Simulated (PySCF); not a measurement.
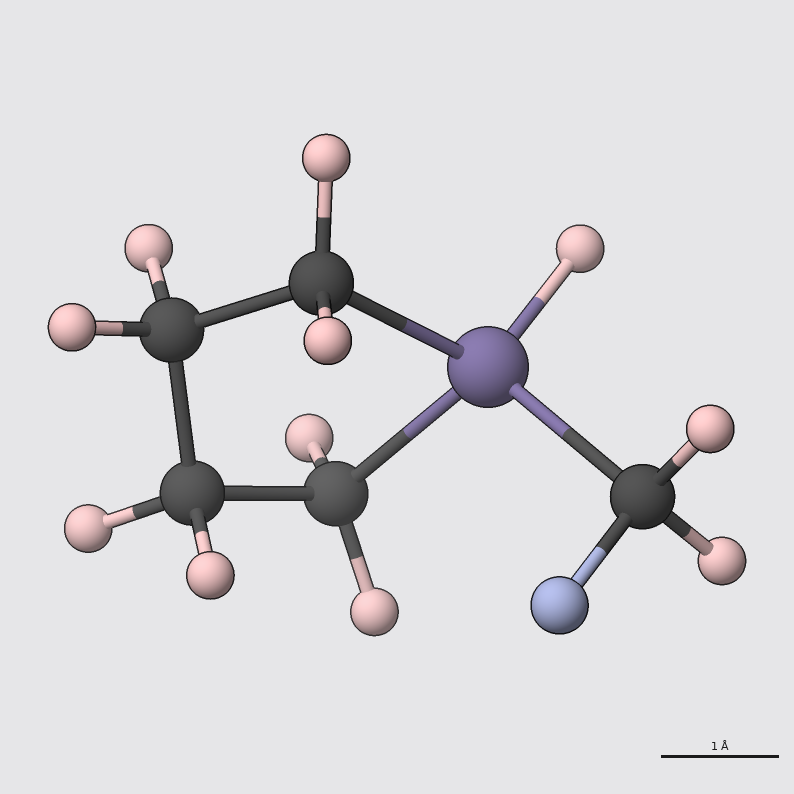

The picture shows a molecular structure as a ball-and-stick model. Every bond is drawn as one stick, whatever its order. Colours: fluorine light blue, carbon dark grey, germanium purple, hydrogen pink.

The computed structure is the end point of a GFN2-xTB optimisation. No frequency run is at hand to confirm it as a minimum.

Question: Give the formula.

Answer: C₅H₁₁FGe, 18 atoms: 5 carbon, 11 hydrogen, 1 fluorine and 1 germanium.

Question: How many bonds of each kind are drawn?

Answer: 10 C–H, 3 C–Ge, 3 C–C, 1 C–F, 1 Ge–H.

Question: What is its SMILES?

Answer: F[CH2][GeH]1[CH2]CC[CH2]1

More results for the same structure follow; atom numbers are the same in all pictures, views and colours differ.

## NMR shielding

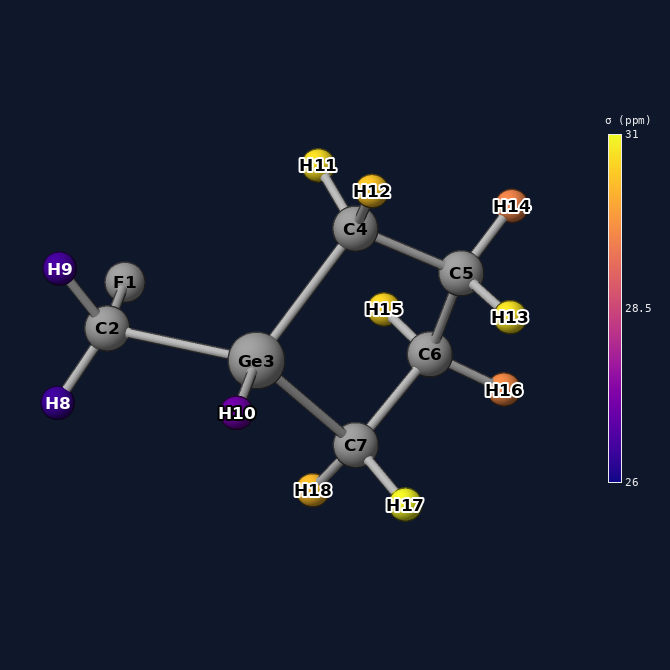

Atoms are coloured by their isotropic NMR shieldings (H only, the others grey). No frequency run is at hand to confirm it as a minimum. Level of theory: GIAO PBE0/pcSseg-1 NMR shielding, non-relativistic, gas phase (PySCF 2.14.0).

Give the isotropic NMR shieldings of the H atoms atom by atom.

| atom | σ (ppm) |
| --- | --- |
| H8 | 26.48 |
| H9 | 26.58 |
| H10 | 27.09 |
| H11 | 30.70 |
| H12 | 30.38 |
| H13 | 30.73 |
| H14 | 29.52 |
| H15 | 30.58 |
| H16 | 29.61 |
| H17 | 30.94 |
| H18 | 30.27 |

## Charges

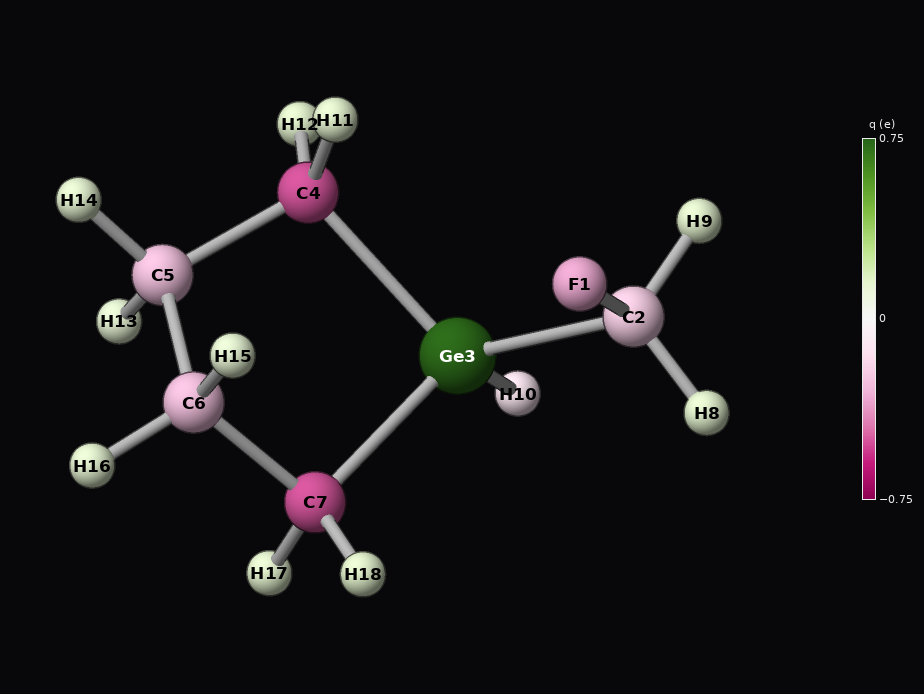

Atoms are coloured by their IAO charges. No frequency run is at hand to confirm it as a minimum. Method: PBE0/pcSseg-1, gas phase (PySCF 2.14.0).

List the IAO charges.

| atom | value (e) |
| --- | --- |
| F1 | −0.33 |
| C2 | −0.20 |
| Ge3 | 0.73 |
| C4 | −0.50 |
| C5 | −0.25 |
| C6 | −0.25 |
| C7 | −0.50 |
| H8 | 0.15 |
| H9 | 0.15 |
| H10 | −0.10 |
| H11 | 0.15 |
| H12 | 0.15 |
| H13 | 0.13 |
| H14 | 0.14 |
| H15 | 0.13 |
| H16 | 0.14 |
| H17 | 0.14 |
| H18 | 0.15 |

## Electronic properties

No frequency run is at hand to confirm it as a minimum. Method: PBE0/pcSseg-1, gas phase (PySCF 2.14.0).

Question: What is the HOMO–LUMO gap?

Answer: 9.09 eV.

Question: What is the HOMO energy (Kohn–Sham orbital)?

Answer: −7.81 eV.

Question: Give the dipole moment at this level.

Answer: 1.23 D.

## Bond orders

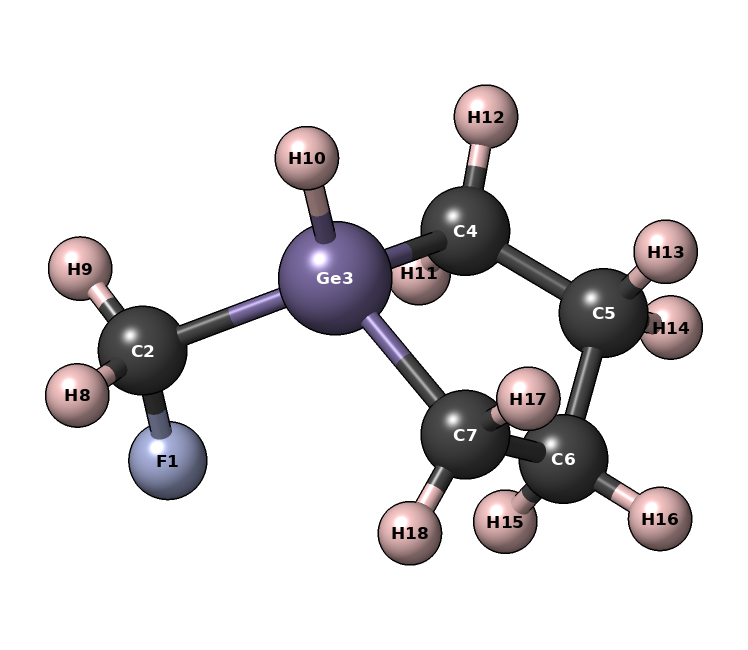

Every bond is drawn as one stick. No frequency run is at hand to confirm it as a minimum. Level of theory: PBE0/pcSseg-1 (PySCF 2.14.0).

List the Mayer bond orders of F1–C2, C2–Ge3, Ge3–C4, Ge3–C7, C4–C5, C5–C6, C6–C7 (bonds between heavy atoms, one of each equivalent set). Atoms whose distances differ by more than 0.02 Å in this geometry are listed apart.

```
  bond  Mayer order  length (Å)
 F1–C2         0.84       1.378
C2–Ge3         0.92       2.009
Ge3–C4         0.98       1.991
Ge3–C7         0.97       1.990
 C4–C5         1.01       1.529
 C5–C6         1.03       1.529
 C6–C7         1.01       1.529
```

The geometry is semi-empirical. Around Ge such bond lengths and angles can be off by a tenth of an ångström or more and by several degrees, and values that hang on the shape move with them.

Cost: the PBE0/pcSseg-1 NMR shielding run behind this (18 atoms in its input) took 34 s on one thread (processor not recorded).
